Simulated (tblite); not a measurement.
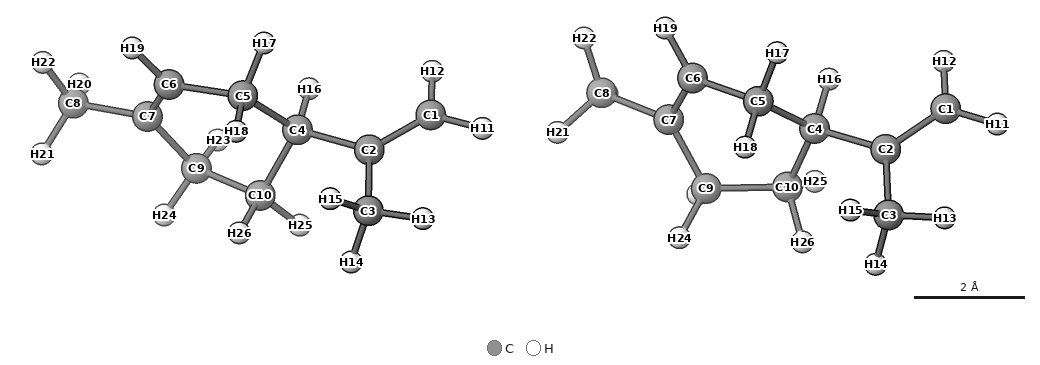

Two geometries of C10H16, drawn at one scale. One is the start of a relaxation, the other its converged end. A ball-and-stick model, seen at a tilt.

The calculation used tblite 0.8.0, GFN2-xTB geometry optimisation, gas phase. 

Q: Which geometry has the lower energy?

A: The left one is the relaxed one. Over 164 geometry steps the energy falls by 15.4 kcal/mol. The largest moves after the best rigid fit, 1.23 Å, are those of H23 and H24. By element the largest moves are H 1.23 Å, C 0.56 Å. Among the contacts that change: C4–C10 1.478 → 1.531 Å, C10–H25 1.126 → 1.092 Å, C10–H26 1.124 → 1.091 Å, C9–C10 1.501 → 1.525 Å. Among the angles between lasting bonds that change: C4–C10–C9 116.5° → 109.4°, C6–C7–C8 116.3° → 122.7°, C5–C4–C10 114.5° → 108.2°. Groups turn about C9–C10 by about 60°, C7–C9 by about 45°, C4–C10 by about 40°. The run took 1.5 s on 1 thread of Arm Neoverse V1 (shared host).
